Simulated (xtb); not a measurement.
Geometry relaxation, with input and output: C3H11BOSi (part 1 of 4)

The run: geometry relaxation of C3H11BOSi. Method and program: GFN2-xTB (xtb 6.7.1).

The geometry comes from this level: GFN2-xTB.

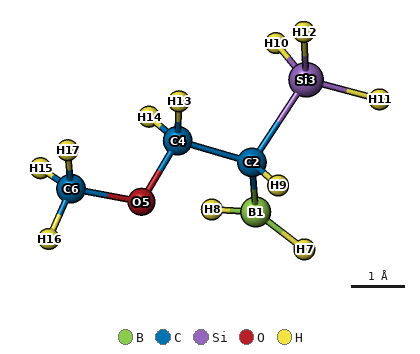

**Figure 1.** The starting structure (ball-and-stick view, seen at a tilt; atoms are numbered from 1 in the order of the input).

## Summary

- outcome: converged
- electrons treated: 36
- total energy: −19.034926 hartree
- dispersion energy: −0.010639 hartree
- basis functions: 41
- HOMO: −10.65 eV
- LUMO: −6.55 eV
- zero-point energy: 0.129801 hartree
- dipole moment: 1.76 D
- wavenumbers, lowest and highest: 76 and 3025 cm⁻¹
- hardware: 1 thread of Intel Xeon @ 2.90GHz (Ice Lake), 16 GiB of memory available, shared host
- wall time: 0.83 s
- peak memory: 0.069 GiB

## Input file (geom.xyz)
```
17
C3H11BOSi
B     -0.50724000    -1.63227000    -1.06056000
C      0.38322000    -0.87946000    -0.03750000
Si     2.15285000    -0.84749000    -0.77905000
C     -0.06069000     0.54020000     0.28932000
O     -1.30769000     0.47148000     0.94811000
C     -1.84725000     1.73021000     1.24287000
H     -0.54034000    -2.80130000    -1.05824000
H     -1.09325000    -1.03971000    -1.88161000
H      0.47159000    -1.42409000     0.90687000
H      2.17678000    -0.12735000    -2.05542000
H      2.64200000    -2.21199000    -0.97358000
H      3.02240000    -0.14369000     0.17081000
H      0.66793000     1.05418000     0.94169000
H     -0.15951000     1.13618000    -0.63201000
H     -2.02032000     2.31438000     0.32924000
H     -2.79633000     1.55495000     1.74592000
H     -1.18414000     2.30576000     1.90314000
```

Run as:
```bash
xtb --ohess vtight -c 0 --gfn 2 -- geom.xyz | tee geom.out
```

## The program's output
```
* xtb version 6.7.1
   ID    Z sym.   atoms
    1    5 B      1
    2    6 C      2, 4, 6
    3   14 Si     3
    4    8 O      5
    5    1 H      7-17

           -------------------------------------------------
          |                Calculation Setup                |
           -------------------------------------------------

          program call               : xtb --ohess vtight -c 0 --gfn 2 -- geom.xyz
          coordinate file            : geom.xyz
          omp threads                :                     1

           -------------------------------------------------
          |                 G F N 2 - x T B                 |
           -------------------------------------------------

      * Hamiltonian:
        H0-scaling (s, p, d)           1.850000    2.230000    2.230000
        zeta-weighting                 0.500000
      * Dispersion:
        s8                             2.700000
        a1                             0.520000
        a2                             5.000000
        s9                             5.000000
      * Repulsion:
        kExp                           1.500000    1.000000
        rExp                           1.000000
      * Coulomb:
        alpha                          2.000000
        third order                    shell-resolved
        anisotropic                    true
        a3                             3.000000
        a5                             4.000000
        cn-shift                       1.200000
        cn-exp                         4.000000
        max-rad                        5.000000

          ...................................................
          :                      SETUP                      :
          :.................................................:
          :  # basis functions                  41          :
          :  # atomic orbitals                  40          :
          :  # shells                           24          :
          :  # electrons                        36          :
          :  max. iterations                   250          :
          :  Hamiltonian                  GFN2-xTB          :
          :  restarted?                      false          :
          :  GBSA solvation                  false          :
          :  PC potential                    false          :
          :  electronic temp.          300.0000000     K    :
          :  accuracy                    1.0000000          :
          :  -> integral cutoff          0.2500000E+02      :
          :  -> integral neglect         0.1000000E-07      :
          :  -> SCF convergence          0.1000000E-05 Eh   :
          :  -> wf. convergence          0.1000000E-03 e    :
          :  Broyden damping             0.4000000          :
          :  net charge                          0          :
          :  unpaired electrons                  0          :
          ...................................................

 iter      E             dE          RMSdq      gap      omega  full diag
   1    -18.9931635 -0.189932E+02  0.758E+00    5.52       0.0  T
   2    -19.2142353 -0.221072E+00  0.485E+00    2.93       1.0  T
   3    -19.2153913 -0.115605E-02  0.257E+00    4.34       1.0  T
   4    -19.2248551 -0.946377E-02  0.116E+00    3.71       1.0  T
   5    -19.2348583 -0.100032E-01  0.372E-01    4.22       1.0  T
   6    -19.2350585 -0.200165E-03  0.279E-01    4.10       1.0  T
   7    -19.2351134 -0.548913E-04  0.141E-01    4.09       1.0  T
   8    -19.2351145 -0.111741E-05  0.484E-02    4.09       1.0  T
   9    -19.2351193 -0.479369E-05  0.977E-03    4.09       2.5  T
  10    -19.2351196 -0.285334E-06  0.349E-03    4.10       6.9  T
  11    -19.2351196 -0.323137E-07  0.915E-04    4.10      26.5  T
  12    -19.2351196 -0.331843E-08  0.527E-04    4.10      46.1  T

   *** convergence criteria satisfied after 12 iterations ***

         #    Occupation            Energy/Eh            Energy/eV
      -------------------------------------------------------------
         1        2.0000           -0.7363692             -20.0376
       ...           ...                  ...                  ...
        12        2.0000           -0.4492624             -12.2251
        13        2.0000           -0.4422705             -12.0348
        14        2.0000           -0.4378871             -11.9155
        15        2.0000           -0.4201710             -11.4334
        16        2.0000           -0.4135459             -11.2532
        17        2.0000           -0.3988373             -10.8529
        18        2.0000           -0.3914507             -10.6519 (HOMO)
        19                         -0.2409492              -6.5566 (LUMO)
        20                         -0.1896613              -5.1609
        21                         -0.1857480              -5.0545
        22                         -0.1733485              -4.7171
        23                         -0.0926997              -2.5225
       ...                                ...                  ...
        40                          0.7104365              19.3320
      -------------------------------------------------------------
                  HL-Gap            0.1505014 Eh            4.0954 eV
             Fermi-level           -0.3161999 Eh           -8.6042 eV

 SCC (total)                   0 d,  0 h,  0 min,  0.009 sec
 SCC setup                      ...        0 min,  0.000 sec (  1.029%)
 Dispersion                     ...        0 min,  0.000 sec (  0.829%)
 classical contributions        ...        0 min,  0.000 sec (  0.353%)
 integral evaluation            ...        0 min,  0.001 sec ( 13.962%)
 iterations                     ...        0 min,  0.005 sec ( 50.004%)
 molecular gradient             ...        0 min,  0.003 sec ( 32.872%)
 printout                       ...        0 min,  0.000 sec (  0.850%)

         :::::::::::::::::::::::::::::::::::::::::::::::::::::
         ::                     SUMMARY                     ::
         :::::::::::::::::::::::::::::::::::::::::::::::::::::
         :: total energy             -19.034919727881 Eh    ::
         :: gradient norm              0.000668952329 Eh/a0 ::
         :: HOMO-LUMO gap              4.095352537295 eV    ::
         ::.................................................::
         :: SCC energy               -19.235101483848 Eh    ::
         :: -> isotropic ES            0.051260643195 Eh    ::
         :: -> anisotropic ES          0.006080489198 Eh    ::
         :: -> anisotropic XC          0.001980959840 Eh    ::
         :: -> dispersion             -0.010646423248 Eh    ::
         :: repulsion energy           0.200181755968 Eh    ::
         :: add. restraining           0.000000000000 Eh    ::
         :: total charge               0.000000000000 e     ::
         :::::::::::::::::::::::::::::::::::::::::::::::::::::

      -----------------------------------------------------------
     |                   =====================                   |
     |                        A N C O P T                        |
     |                   =====================                   |
     |               Approximate Normal Coordinate               |
     |                Rational Function Optimizer                |
      -----------------------------------------------------------
      -----------------------------------------------------------
     |                   =====================                   |
     |                        A N C O P T                        |
     |                   =====================                   |
     |               Approximate Normal Coordinate               |
     |                Rational Function Optimizer                |
      -----------------------------------------------------------

          ...................................................
          :                      SETUP                      :
          :.................................................:
          :   optimization level         verytight          :
          :   max. optcycles                   340          :
          :   ANC micro-cycles                  20          :
          :   degrees of freedom                45          :
          :.................................................:
          :   RF solver                   davidson          :
          :   write xtbopt.log                true          :
          :   linear?                        false          :
          :   energy convergence         0.1000000E-06 Eh   :
          :   grad. convergence          0.2000000E-03 Eh/α :
          :   maxmium RF displ.          1.0000000          :
          :   Hlow (freq-cutoff)         0.1000000E-01      :
          :   Hmax (freq-cutoff)         5.0000000          :
          :   S6 in model hess.         20.0000000          :
          ...................................................

generating ANC from exact Hessian ...
Using Lindh-Hessian (1995)
 Shifting diagonal of input Hessian by    8.8347193376734686E-003
 Lowest  eigenvalues of input Hessian
    0.000000    0.000000    0.000000    0.000000    0.000000    0.000000
    0.010000    0.010858    0.011379    0.012299    0.012662    0.012891
    0.019204    0.021714    0.022282    0.022875    0.027105    0.030827
 Highest eigenvalues
    1.107864    1.129423    1.133850    1.215130    1.297932    1.571578

........................................................................
.............................. CYCLE    1 ..............................
........................................................................

 iter      E             dE          RMSdq      gap      omega  full diag
   1    -19.2351196 -0.192351E+02  0.189E-04    4.10       0.0  T
   2    -19.2351196 -0.129784E-09  0.991E-05    4.10     244.7  T
   3    -19.2351196 -0.339178E-10  0.724E-05    4.10     335.0  T
     SCC iter.                  ...        0 min,  0.001 sec
     gradient                   ...        0 min,  0.003 sec
 * total energy  :   -19.0349197 Eh     change       -0.2448637E-08 Eh
   gradient norm :     0.0006665 Eh/α   predicted     0.0000000E+00 (-100.00%)
   displ. norm   :     0.0173300 α      lambda       -0.3319315E-05
   maximum displ.:     0.0089272 α      in ANC's #6, #2, #4, ...

........................................................................
.............................. CYCLE    2 ..............................
........................................................................

 iter      E             dE          RMSdq      gap      omega  full diag
   1    -19.2351758 -0.192352E+02  0.350E-02    4.09       0.0  T
   2    -19.2351759 -0.977548E-07  0.219E-02    4.10       1.1  T
   3    -19.2351758  0.636930E-07  0.285E-03    4.09       8.5  T
   4    -19.2351759 -0.105381E-06  0.136E-03    4.09      17.9  T
   5    -19.2351759 -0.296954E-08  0.546E-04    4.09      44.5  T
   6    -19.2351759 -0.405365E-10  0.238E-04    4.09     101.8  T
     SCC iter.                  ...        0 min,  0.003 sec
     gradient                   ...        0 min,  0.003 sec
 * total energy  :   -19.0349194 Eh     change        0.3665477E-06 Eh
   gradient norm :     0.0007141 Eh/α   predicted    -0.1658718E-05 (-552.52%)
   displ. norm   :     0.0149684 α      lambda       -0.3792180E-05
   maximum displ.:     0.0087186 α      in ANC's #2, #1, #4, ...

........................................................................
.............................. CYCLE    3 ..............................
........................................................................

 iter      E             dE          RMSdq      gap      omega  full diag
   1    -19.2352140 -0.192352E+02  0.258E-02    4.10       0.0  T
   2    -19.2352140 -0.376779E-07  0.162E-02    4.10       1.5  T
   3    -19.2352140 -0.141024E-07  0.115E-03    4.10      21.0  T
   4    -19.2352140 -0.359580E-08  0.724E-04    4.10      33.5  T
   5    -19.2352140 -0.424208E-09  0.276E-04    4.10      88.0  T
     SCC iter.                  ...        0 min,  0.002 sec
     gradient                   ...        0 min,  0.003 sec
 * total energy  :   -19.0349225 Eh     change       -0.3171641E-05 Eh
   gradient norm :     0.0002848 Eh/α   predicted    -0.1897042E-05 ( -40.19%)
   displ. norm   :     0.0131058 α      lambda       -0.7973691E-06
   maximum displ.:     0.0089549 α      in ANC's #2, #1, #6, ...

........................................................................
.............................. CYCLE    4 ..............................
........................................................................

 iter      E             dE          RMSdq      gap      omega  full diag
   1    -19.2351750 -0.192352E+02  0.120E-02    4.10       0.0  T
   2    -19.2351750 -0.487419E-08  0.744E-03    4.10       3.3  T
   3    -19.2351750  0.192000E-08  0.115E-03    4.10      21.0  T
   4    -19.2351750 -0.405321E-08  0.636E-04    4.10      38.1  T
   5    -19.2351750  0.375238E-10  0.197E-04    4.10     123.1  T
     SCC iter.                  ...        0 min,  0.002 sec
     gradient                   ...        0 min,  0.003 sec
 * total energy  :   -19.0349235 Eh     change       -0.9335205E-06 Eh
   gradient norm :     0.0001399 Eh/α   predicted    -0.3995208E-06 ( -57.20%)
   displ. norm   :     0.0218091 α      lambda       -0.8744848E-06
   maximum displ.:     0.0145180 α      in ANC's #2, #1, #6, ...

........................................................................
.............................. CYCLE    5 ..............................
........................................................................

 iter      E             dE          RMSdq      gap      omega  full diag
   1    -19.2351558 -0.192352E+02  0.162E-02    4.10       0.0  T
   2    -19.2351558 -0.822828E-08  0.100E-02    4.10       2.4  T
   3    -19.2351558  0.843058E-08  0.122E-03    4.10      19.9  T
   4    -19.2351558 -0.123014E-07  0.660E-04    4.10      36.7  T
   5    -19.2351558 -0.152948E-09  0.123E-04    4.10     196.6  T
     SCC iter.                  ...        0 min,  0.002 sec
     gradient                   ...        0 min,  0.003 sec
 * total energy  :   -19.0349245 Eh     change       -0.1066407E-05 Eh
   gradient norm :     0.0001651 Eh/α   predicted    -0.4383998E-06 ( -58.89%)
   displ. norm   :     0.0258319 α      lambda       -0.7883892E-06
   maximum displ.:     0.0174676 α      in ANC's #2, #1, #6, ...

........................................................................
.............................. CYCLE    6 ..............................
........................................................................

 iter      E             dE          RMSdq      gap      omega  full diag
   1    -19.2351581 -0.192352E+02  0.141E-02    4.10       0.0  T
   2    -19.2351581 -0.826881E-08  0.877E-03    4.10       2.8  T
   3    -19.2351581  0.617218E-08  0.160E-03    4.10      15.2  T
   4    -19.2351581 -0.102489E-07  0.834E-04    4.10      29.1  T
   5    -19.2351581  0.428599E-10  0.153E-04    4.10     158.0  T
     SCC iter.                  ...        0 min,  0.002 sec
     gradient                   ...        0 min,  0.003 sec
 * total energy  :   -19.0349255 Eh     change       -0.9156559E-06 Eh
   gradient norm :     0.0001141 Eh/α   predicted    -0.3943557E-06 ( -56.93%)
   displ. norm   :     0.0223777 α      lambda       -0.4986047E-06
   maximum displ.:     0.0153060 α      in ANC's #2, #1, #3, ...

........................................................................
.............................. CYCLE    7 ..............................
........................................................................
```
